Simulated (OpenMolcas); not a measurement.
# SiH3 (silyl radical): a chain of runs

We compute a single-point energy (UHF/3-21G), then the energy (CASSCF(3,3)/3-21G), then the energy (CASPT2(3,3)/3-21G), then the energy (SC-NEVPT2(3,3)/3-21G), then a single-point energy (MRCI(3,3)/3-21G) of SiH3 (silyl radical). 

The results are computed with OpenMolcas 26.06.

2 further runs of the same task are left out: 2 set aside as unsound or not needed.

**1. The molecule**

SiH3: 4 atoms, total charge 0, spin state doublet. As SMILES, `[SiH3]`. The Si1–H3 distance was set to 2.535 Å, away from the relaxed value. At this shape a bond of the SMILES string is far longer than usual.

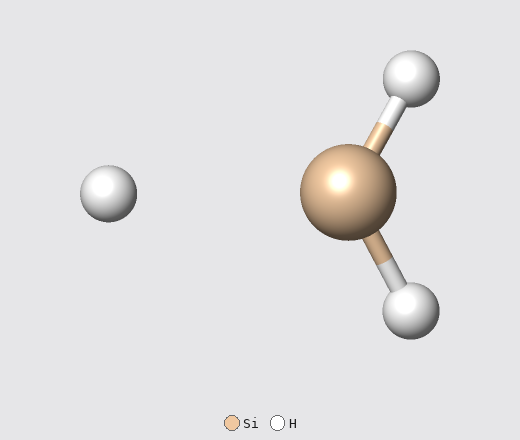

The structure, seen from a chosen angle (silicon light orange, hydrogen white).

**2. A single-point energy at UHF/3-21G (run 1)**

Contents of step1.input:

```
* H3Si Hartree-Fock

&GATEWAY
 BasLib=$CurrDir
 BasisSet
 Si.3-21G....
 Si1 0.507705 1.018134 -0.233952 angstrom
 End of Basis
 BasisSet
 H.3-21G....
 H2 0.888255 1.698814 0.986778 angstrom
 H3 -0.194960 -1.401590 0.043390 angstrom
 H4 -0.297565 1.795744 -1.152802 angstrom
 End of Basis

&SEWARD

&SCF
 UHF
 Spin=2
 Scramble=0.25
 PrOrbitals=1 1
```

The basis set 3-21G is read from a file made from the Basis Set Exchange's data (not shown).

Command:

```console
$ export MOLCAS_MEM=1860
$ pymolcas step1.input > step1.log
```

The log of the run:

```text
--- Start Module: gateway ---
[...]
--- Stop Module: gateway /rc=_RC_ALL_IS_WELL_ ---
--- Start Module: seward ---
[...]
      Basis functions           19
--- Stop Module: seward /rc=_RC_ALL_IS_WELL_ ---
--- Start Module: scf ---
[...]
       Convergence after  22 Iterations
[...]
::    Total SCF energy                               -288.9839737319
[...]
      Total spin, S                                     0.7172449228
[...]
      Total electronic charge=   17.000000
      Total            charge=   -0.000000
[...]
      Dipole Moment (debye):
      Origin of the operator (angstrom)=    0.4711    0.9869   -0.2151
                   X= -1.9159E-01               Y=  9.3064E-01               Z=  1.4849E-01           Total=  9.6169E-01
      Quadrupole Moment (debye*angstrom):
[...]
--- Stop Module: scf /rc=_RC_ALL_IS_WELL_ ---
[...]
```

Run time: 2.1 s. Hardware: 1 thread of Arm Neoverse V1, shared host; peak memory 0.37 GiB.

**3. The energy at CASSCF(3,3)/3-21G (run 2)**

Contents of step2.inp:

```
* H3Si CASSCF

&GATEWAY
 BasLib
 $CurrDir
 BasisSet
 Si.3-21G....
 Si1 0.507705 1.018134 -0.233952 angstrom
 End of Basis
 BasisSet
 H.3-21G....
 H2 0.888255 1.698814 0.986778 angstrom
 H3 -0.194960 -1.401590 0.043390 angstrom
 H4 -0.297565 1.795744 -1.152802 angstrom
 End of Basis

&SEWARD

&RASSCF
 FileOrb
 $CurrDir/step1.UnaOrb
 Spin
 2
 Nactel
 3 0 0
 Inactive
 7
 Ras2
 3
 OrbListing
 Nothing
 OrbAppear
 Compact
```

The basis set 3-21G is read from a file made from the Basis Set Exchange's data (not shown).

Command:

```console
$ export MOLCAS_MEM=1860
$ pymolcas step2.inp > step2.log
```

The log of the run:

```text
--- Start Module: gateway ---
[...]
--- Stop Module: gateway /rc=_RC_ALL_IS_WELL_ ---
--- Start Module: seward ---
[...]
      Basis functions           19
--- Stop Module: seward /rc=_RC_ALL_IS_WELL_ ---
--- Start Module: rasscf ---
[...]
      Number of active orbitals                  3
[...]
      Spin quantum number                      0.5
[...]
      Active orbitals                            3
[...]
      Number of CSFs                             8
[...]
      Number of root(s) required                 1
[...]
      Convergence after  8 iterations
[...]
      printout of CI-coefficients larger than  0.05 for root  1
      energy=    -289.010530
      conf/sym  111     Coeff  Weight
             1  2u0  -0.93232 0.86921
             4  udu   0.06303 0.00397
             5  02u  -0.10919 0.01192
             7  u02  -0.12147 0.01476
             8  0u2  -0.31135 0.09694
      Natural orbitals and occupation numbers for root  1
      sym 1:   1.761139   0.997460   0.241401
      ************************************************************************************************************************
      *                                                    Final results                                                     *
[...]
::    RASSCF root number  1 Total energy:   -289.01052952
[...]
      Total electronic charge=   17.000000
      Total            charge=   -0.000000
[...]
      Dipole Moment (debye):
      Origin of the operator (angstrom)=    0.4711    0.9869   -0.2151
                   X=  1.0189E-01               Y=  4.7093E-01               Z= -3.4593E-02           Total=  4.8306E-01
      Quadrupole Moment (debye*angstrom):
[...]
--- Stop Module: rasscf /rc=_RC_ALL_IS_WELL_ ---
[...]
```

It took 1.9 s on 1 thread of Arm Neoverse V1, shared host; peak memory 0.37 GiB.

**4. A single-point energy at CASPT2(3,3)/3-21G (run 3)**

Contents of step3.input:

```
* H3Si CASPT2
>>> EXPORT MOLCAS_PRINT=2

&GATEWAY
  BasLib=$CurrDir
  BasisSet
  Si.3-21G....
  Si1 0.507705 1.018134 -0.233952 angstrom
  End of Basis
  BasisSet
  H.3-21G....
  H2 0.888255 1.698814 0.986778 angstrom
  H3 -0.194960 -1.401590 0.043390 angstrom
  H4 -0.297565 1.795744 -1.152802 angstrom
  End of Basis

&SEWARD

&RASSCF
  FileOrb=$CurrDir/step2.RasOrb
  Spin=2
  Nactel=3 0 0
  Inactive=7
  Ras2=3
  OrbListing=Nothing
  OrbAppear=Compact

&CASPT2
  Imaginary=0.1
  Frozen=5
```

The basis set 3-21G is read from a file made from the Basis Set Exchange's data (not shown).

Command:

```console
$ export MOLCAS_MEM=1860
$ pymolcas step3.input > step3.log
```

The log of the run:

```text
--- Start Module: gateway ---
[...]
--- Stop Module: gateway /rc=_RC_ALL_IS_WELL_ ---
[...]
      Basis functions           19
[...]
--- Start Module: rasscf ---
[...]
      Number of active orbitals                  3
[...]
      Spin quantum number                      0.5
[...]
      Active orbitals                            3
[...]
      Number of CSFs                             8
[...]
      Number of root(s) required                 1
[...]
      Convergence after  4 iterations
[...]
      printout of CI-coefficients larger than  0.05 for root  1
      energy=    -289.010530
      conf/sym  111     Coeff  Weight
             1  2u0  -0.93232 0.86921
             4  udu   0.06303 0.00397
             5  02u  -0.10919 0.01192
             7  u02  -0.12147 0.01476
             8  0u2  -0.31135 0.09694
      Natural orbitals and occupation numbers for root  1
      sym 1:   1.761139   0.997460   0.241401
      ************************************************************************************************************************
      *                                                    Final results                                                     *
[...]
::    RASSCF root number  1 Total energy:   -289.01052952
[...]
      Total electronic charge=   17.000000
      Total            charge=   -0.000000
[...]
      Dipole Moment (debye):
      Origin of the operator (angstrom)=    0.4711    0.9869   -0.2151
                   X=  1.0189E-01               Y=  4.7090E-01               Z= -3.4591E-02           Total=  4.8304E-01
      Quadrupole Moment (debye*angstrom):
[...]
--- Stop Module: rasscf /rc=_RC_ALL_IS_WELL_ ---
--- Start Module: caspt2 ---
[...]
 ###    WARNING: User changed nr of frozen orbitals.                         ###
 ###############################################################################
[...]
      E2 (Variational):          -0.0383001738
      Total energy:            -289.0488296896
[...]
      Reference weight:           0.98050
[...]
::    CASPT2 Root  1     Total energy:   -289.04882969
[...]
--- Stop Module: caspt2 /rc=_RC_ALL_IS_WELL_ ---
[...]
```

Wall time 1.9 s (1 thread of Arm Neoverse V1, shared host); peak memory 0.37 GiB.

**5. A single-point energy at SC-NEVPT2(3,3)/3-21G (run 4)**

Contents of step4.inp:

```
* H3Si NEVPT2

&gateway
  baslib = $CurrDir
  basisset
  Si.3-21G....
  Si1 0.507705 1.018134 -0.233952 angstrom
  End of Basis
  basisset
  H.3-21G....
  H2 0.888255 1.698814 0.986778 angstrom
  H3 -0.194960 -1.401590 0.043390 angstrom
  H4 -0.297565 1.795744 -1.152802 angstrom
  End of Basis

&seward

&rasscf
  fileorb = $CurrDir/step2.RasOrb
  spin = 2
  nactel = 3 0 0
  inactive = 7
  ras2 = 3
  orblisting = Nothing
  orbappear = Compact

&caspt2
  sc-nevpt2
  frozen = 5
```

The basis set 3-21G is read from a file made from the Basis Set Exchange's data (not shown).

Command:

```console
$ export MOLCAS_MEM=1860
$ pymolcas step4.inp > step4.log
```

The log of the run:

```text
--- Start Module: gateway ---
[...]
--- Stop Module: gateway /rc=_RC_ALL_IS_WELL_ ---
[...]
      Basis functions           19
[...]
--- Start Module: rasscf ---
[...]
      Number of active orbitals                  3
[...]
      Spin quantum number                      0.5
[...]
      Active orbitals                            3
[...]
      Number of CSFs                             8
[...]
      Number of root(s) required                 1
[...]
      Convergence after  4 iterations
[...]
      printout of CI-coefficients larger than  0.05 for root  1
      energy=    -289.010530
      conf/sym  111     Coeff  Weight
             1  2u0  -0.93232 0.86921
             4  udu   0.06303 0.00397
             5  02u  -0.10919 0.01192
             7  u02  -0.12147 0.01476
             8  0u2  -0.31135 0.09694
      Natural orbitals and occupation numbers for root  1
      sym 1:   1.761139   0.997460   0.241401
      ************************************************************************************************************************
      *                                                    Final results                                                     *
[...]
::    RASSCF root number  1 Total energy:   -289.01052952
[...]
      Total electronic charge=   17.000000
      Total            charge=   -0.000000
[...]
      Dipole Moment (debye):
      Origin of the operator (angstrom)=    0.4711    0.9869   -0.2151
                   X=  1.0189E-01               Y=  4.7090E-01               Z= -3.4591E-02           Total=  4.8304E-01
      Quadrupole Moment (debye*angstrom):
[...]
--- Stop Module: rasscf /rc=_RC_ALL_IS_WELL_ ---
--- Start Module: caspt2 ---
[...]
 ###    WARNING: User changed nr of frozen orbitals.                         ###
 ###############################################################################
[...]
      E2 (Variational):          -0.0378526457
[...]
      E2 (Variational):          -0.0378089199
      Total energy:            -289.0483384357
[...]
      Reference weight:           0.98078
[...]
::    SC-NEVPT2 Root  1     Total energy:   -289.04833844
[...]
--- Stop Module: caspt2 /rc=_RC_ALL_IS_WELL_ ---
[...]
```

Run time: 1.9 s. Hardware: 1 thread of Arm Neoverse V1, shared host; peak memory 0.37 GiB.

**6. A single-point energy at MRCI(3,3)/3-21G (run 5)**

Contents of step5.inp:

```
&GATEWAY
BasLib=$CurrDir
BasisSet
Si.3-21G....
Si1 0.507705 1.018134 -0.233952 angstrom
End of Basis
BasisSet
H.3-21G....
H2 0.888255 1.698814 0.986778 angstrom
H3 -0.194960 -1.401590 0.043390 angstrom
H4 -0.297565 1.795744 -1.152802 angstrom
End of Basis
&SEWARD
&RASSCF
FileOrb=$CurrDir/step2.RasOrb
Spin=2
Nactel=3 0 0
Inactive=7
Ras2=3
OrbListing=Nothing
OrbAppear=Compact
&MOTRA
LumOrb
Frozen=5
&GUGA
Electrons=7
Spin=2
Inactive=2
Active=3
CIAll=1
&MRCI
SDCI
```

The basis set 3-21G is read from a file made from the Basis Set Exchange's data (not shown).

Command:

```console
$ export MOLCAS_MEM=1860
$ pymolcas step5.inp > step5.log
```

The log of the run:

```text
--- Start Module: gateway ---
[...]
--- Stop Module: gateway /rc=_RC_ALL_IS_WELL_ ---
[...]
      Basis functions           19
[...]
      Number of active orbitals                  3
[...]
      Spin quantum number                      0.5
[...]
      Active orbitals                            3
[...]
      Number of CSFs                             8
[...]
      Number of root(s) required                 1
[...]
      Convergence after  4 iterations
[...]
      printout of CI-coefficients larger than  0.05 for root  1
      energy=    -289.010530
      conf/sym  111     Coeff  Weight
             1  2u0  -0.93232 0.86921
             4  udu   0.06303 0.00397
             5  02u  -0.10919 0.01192
             7  u02  -0.12147 0.01476
             8  0u2  -0.31135 0.09694
      Natural orbitals and occupation numbers for root  1
      sym 1:   1.761139   0.997460   0.241401
      ************************************************************************************************************************
      *                                                    Final results                                                     *
[...]
::    RASSCF root number  1 Total energy:   -289.01052952
[...]
      Dipole Moment (debye):
      Origin of the operator (angstrom)=    0.4711    0.9869   -0.2151
                   X=  1.0189E-01               Y=  4.7090E-01               Z= -3.4591E-02           Total=  4.8304E-01
      Quadrupole Moment (debye*angstrom):
[...]
      *** WARNING: Default frozen orbitals is overwritten by user input.
      *** Default values:   2
[...]
--- Start Module: guga ---
[...]
--- Stop Module: guga /rc=_RC_ALL_IS_WELL_ ---
--- Start Module: mrci ---
[...]
       (But an ACPF correction will be computed)
       USE THE DEFAULT ACPF G-VALUE GFAC=  0.28571428571428570
[...]
                      CI ENERGY:  -289.06287610
[...]
                ACPF CORRECTION:    -0.00151128
[...]
      Total electronic charge=   17.000000
      Total            charge=    0.000000
[...]
     ACPF CORRECTION:     -0.00151128
[...]
  CI State   1     Total energy:   -289.06287610     QDav:     -0.00214051     QACPF:     -0.00151128
[...]
--- Stop Module: mrci /rc=_RC_ALL_IS_WELL_ ---
[...]
```

Wall time 2.1 s (1 thread of Arm Neoverse V1, shared host); peak memory 0.37 GiB.

**7. Results**

| quantity | value |
| --- | --- |
| run 1, UHF/3-21G: total energy | -288.98397 Eh |
| run 1, UHF/3-21G: dipole moment | 0.96 D |
| run 1, UHF/3-21G: HOMO energy (highest over α and β) | -8.78 eV |
| run 1, UHF/3-21G: LUMO energy (lowest over α and β) | 0.85 eV |
| run 1, UHF/3-21G: ⟨S²⟩ | 1.232 |
| run 2, CASSCF(3,3)/3-21G: total energy | -289.01053 Eh |
| run 2, CASSCF(3,3)/3-21G: dipole moment (CASSCF density) | 0.48 D |
| run 3, CASPT2(3,3)/3-21G: total energy | -289.04883 Eh |
| run 3, CASPT2(3,3)/3-21G: dipole moment (CASSCF density) | 0.48 D |
| run 4, SC-NEVPT2(3,3)/3-21G: total energy | -289.04834 Eh |
| run 4, SC-NEVPT2(3,3)/3-21G: dipole moment (CASSCF density) | 0.48 D |
| run 5, MRCI(3,3)/3-21G: total energy | -289.06288 Eh |
| run 5, MRCI(3,3)/3-21G: dipole moment (CASSCF density) | 0.48 D |

What this shows: ⟨S²⟩ (run 1, UHF/3-21G) is 1.23 where a pure doublet has 0.75: the reference is spin-contaminated. The run (run 1, UHF/3-21G) may have ended on a state above the lowest. Mulliken charges (run 5, MRCI(3,3)/3-21G) of the CASSCF density run from -0.16 on H2 to +0.35 on Si1.
